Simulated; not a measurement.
# C10H11ClP2Pt: what the fields show

The calculation's input:

```
crystal:
  periodic: [false, false, false]
  atoms:
    - {symbol: Pt, position_ang: [0.002805, -0.002405, -0.019873]}
    - {symbol: H, position_ang: [0.156151, -0.146437, -1.589963]}
    - {symbol: P, position_ang: [1.117449, 1.963113, -0.136123]}
    - {symbol: C, position_ang: [1.468458, 3.001044, 1.203899]}
    - {symbol: C, position_ang: [2.164895, 4.203816, 1.047371]}
    - {symbol: C, position_ang: [2.641522, 4.680883, -0.188224]}
    - {symbol: C, position_ang: [2.463637, 3.991004, -1.400675]}
    - {symbol: C, position_ang: [1.797317, 2.763487, -1.512500]}
    - {symbol: H, position_ang: [1.109475, 2.653736, 2.186424]}
    - {symbol: H, position_ang: [2.351024, 4.813426, 1.947633]}
    - {symbol: H, position_ang: [3.179896, 5.640578, -0.206894]}
    - {symbol: H, position_ang: [2.872373, 4.441475, -2.320510]}
    - {symbol: H, position_ang: [1.691831, 2.274688, -2.493515]}
    - {symbol: Cl, position_ang: [-0.234244, 0.220537, 2.398763]}
    - {symbol: P, position_ang: [-1.103471, -1.975876, 0.008626]}
    - {symbol: C, position_ang: [-1.752542, -2.745625, 1.416487]}
    - {symbol: C, position_ang: [-2.426244, -3.969366, 1.347881]}
    - {symbol: C, position_ang: [-2.639718, -4.683197, 0.153503]}
    - {symbol: C, position_ang: [-2.193461, -4.234506, -1.102259]}
    - {symbol: C, position_ang: [-1.493266, -3.037451, -1.302173]}
    - {symbol: H, position_ang: [-1.601075, -2.210534, 2.368190]}
    - {symbol: H, position_ang: [-2.812606, -4.398982, 2.287449]}
    - {symbol: H, position_ang: [-3.182308, -5.639320, 0.204278]}
    - {symbol: H, position_ang: [-2.406392, -4.860966, -1.984544]}
    - {symbol: H, position_ang: [-1.171507, -2.743132, -2.313233]}
basis:
  gaussian: {orbitals: def2-TZVP, initial_orbitals: start.molden}
hamiltonian: {xc: pbe0, dispersion: d4}
scf: {omitted_lower_state_checks: [starts]}
output: {orbitals: {seedname: orbitals}}
```

Launched as:

```sh
dft run in.yaml --threads 6 --pin off --events-out ev --progress --plain --max-ram 7833MiB
```

Geometry: PBE-D4/def2-SVP; core potentials replace the inner electrons of Pt.

These are results of RKS PBE0-D4/def2-TZVP, not measurements.

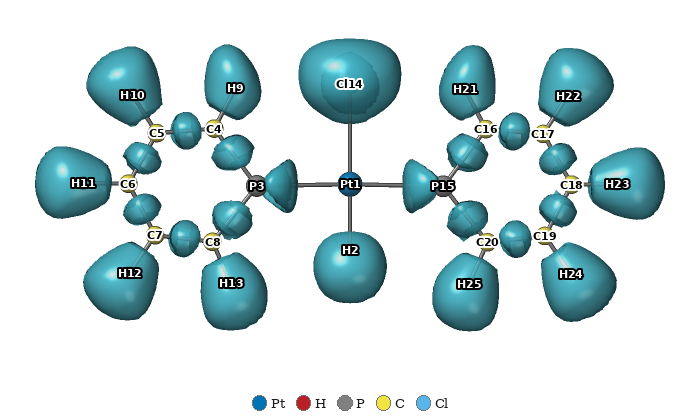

Figure 1. Isosurface of the electron localisation function at 0.75 (cyan), seen across its widest extent. Core shells and regions of very low density are left out.

> What do the ELF domains correspond to?

The ELF exceeds this value in eight regions between bonded C–C atoms (shared pairs), four regions between bonded C–P atoms (shared pairs), eleven regions around hydrogen nuclei, two lobes of the valence shell of P pointing towards Pt (polar bonds) and one region wrapped around Cl (its valence shell). Along the contacts the grid gives the following. C–C (1.40 Å): the ELF peaks at about 0.95 between the atoms; a covalent bond. C–P (1.73 Å): the ELF peaks at about 0.95 between the atoms; a covalent bond.

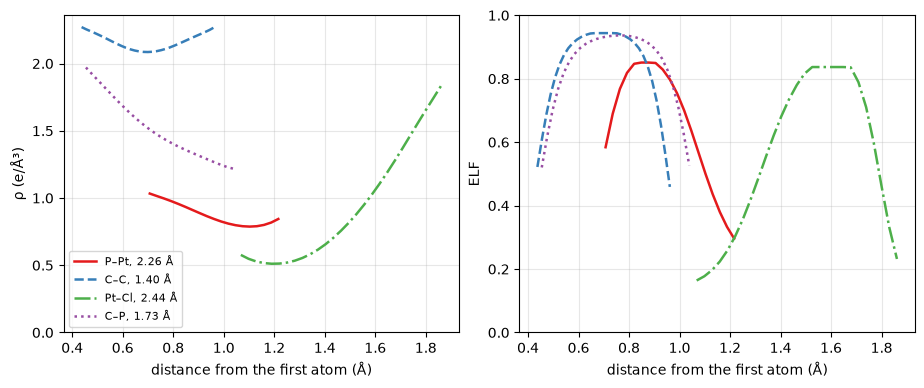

Figure 2. Electron density and electron localisation function along straight lines between neighbouring atoms. The curves leave out the atomic cores.

> What can be read from the curves?

P–Pt (2.26 Å): the density is about 0.79 e/Å³ at the midpoint; the ELF peaks at about 0.85 in the valence shell of P, 0.8 Å from its nucleus, and is about 0.45 at the midpoint.
C–C (1.40 Å): ρ is about 2.1 e/Å³ halfway; the ELF peaks at about 0.95 between the atoms: localised, covalent bonding.
Pt–Cl (2.44 Å): ρ at the midpoint is about 0.51 e/Å³; the ELF peaks at about 0.85 in the valence shell of Cl, 0.9 Å from its nucleus, and is about 0.30 at the midpoint.
C–P (1.73 Å): the density is about 1.3 e/Å³ at the midpoint; the ELF peaks at about 0.95 between the atoms (localised, covalent bonding).

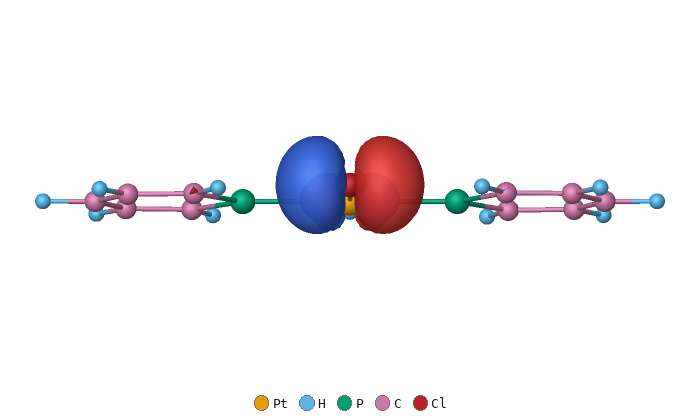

Figure 3. The HOMO−1 at ±0.15 Å⁻³ᐟ² (blue and red are the two phases), seen from one side.

> What is the character of this orbital?

It lies mainly on Cl14 (about 75 %) and Pt1 (about 15 %); it is symmetric in the molecular plane (an in-plane orbital: σ, lone-pair or in-plane π type); largely a lone pair of Cl14. Its energy is −6.81 eV.

Timing: the PBE0-D4/def2-TZVP single point behind this (25 atoms in its input) took 68 s of wall time on 6 threads of AMD EPYC. The host was shared, and the program was a development build.
